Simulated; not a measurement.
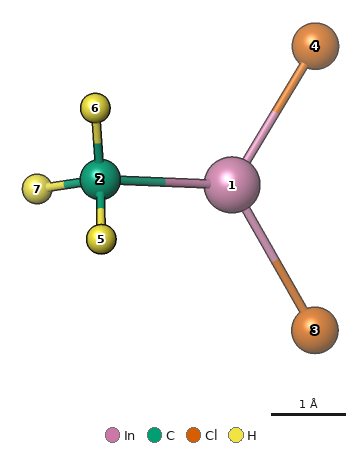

CH₃Cl₂In, before the relaxation. Style: ball-and-stick. Shown at a tilt.



Computed with an electronic-structure code, RKS PBE0-D4/def2-TZVP.

The input:
```yaml
crystal:
  periodic: [false, false, false]
  atoms:
    - {symbol: In, position_ang: [-0.514295, 0.740112, -0.264229]}
    - {symbol: C, position_ang: [1.515131, 0.107149, -0.257286]}
    - {symbol: Cl, position_ang: [-2.006500, 0.312383, -1.997884]}
    - {symbol: Cl, position_ang: [-1.489274, 2.031981, 1.405411]}
    - {symbol: H, position_ang: [1.894800, 0.105610, -1.277779]}
    - {symbol: H, position_ang: [2.101970, 0.778831, 0.366796]}
    - {symbol: H, position_ang: [1.562008, -0.903740, 0.147997]}
basis:
  gaussian: {orbitals: def2-TZVP}
hamiltonian: {xc: pbe0, dispersion: d4}
relax: {f_tol: 0.005, max_steps: 200}
```

Launched with:
```bash
dft run in.yaml --threads 8 --pin off --events-out ev --progress --plain --max-ram 19148MiB
```

**Predict the outcome.**

In1 moves most after the best rigid fit: 0.028 Å. Largest moves by element: In 0.028 Å, Cl 0.014 Å, H 0.011 Å, C 0.003 Å. Among the contacts that change: In1–Cl3 2.327 → 2.323 Å. Over 3 geometry steps the energy falls by 0.002 eV. The largest force component goes from 0.081 to 0.0043 eV/Å. The run took 9.5 s on 8 threads of Arm Neoverse V1 (shared host).

History of the run:

```csv
step,"E − E(0), eV","largest force component, eV/Å"
0,0.0000,0.0808
1,-0.0011,0.0293
2,-0.0015,0.0077
3,-0.0016,0.0043
```

The structure at the end:

```xyz
7

In   -0.5051    0.7631   -0.2781
C     1.5170    0.1085   -0.2583
Cl   -2.0110    0.3057   -1.9866
Cl   -1.4949    2.0204    1.4055
H     1.9013    0.1017   -1.2771
H     2.1059    0.7753    0.3690
H     1.5507   -0.9023    0.1487
```
